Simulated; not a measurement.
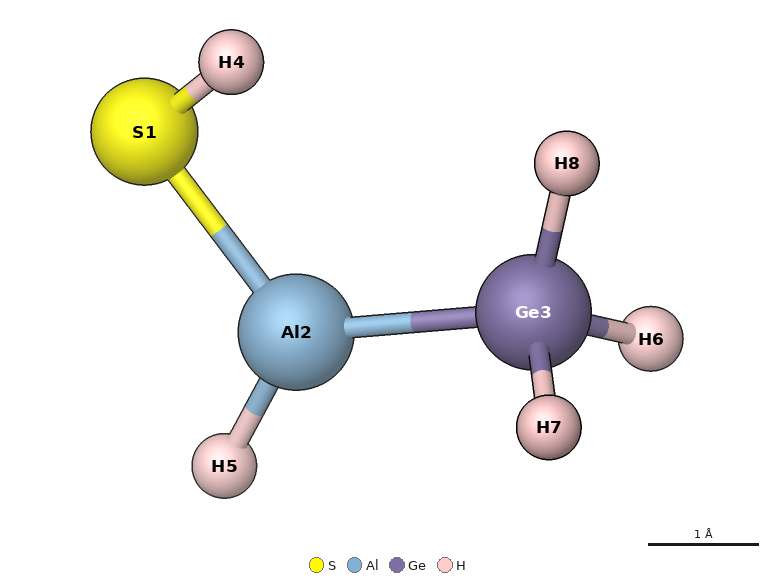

Source: calculation with the program.

Orthographic view with a scale bar. Geometry: atoms displaced at random (about 0.04 Å) from a stationary point of PBE0-D4.

Write Cartesian coordinates in Å in the frame of the picture: x to the right, y up, z towards the viewer, origin at the mean of the atomic positions.

```xyz
8
AlGeH5S
S   -2.32   1.34  -0.52
Al  -0.94  -0.48  -0.61
Ge   1.22  -0.30   0.36
H   -1.53   1.98   0.18
H   -1.59  -1.70  -1.36
H    2.29  -0.54  -0.65
H    1.36  -1.35   1.54
H    1.52   1.05   1.06
```

The PBE-D4/def2-TZVPP run behind this (8 atoms in its input) needed 2.6 s of wall time on 2 threads (processor not recorded). The program was a development build.
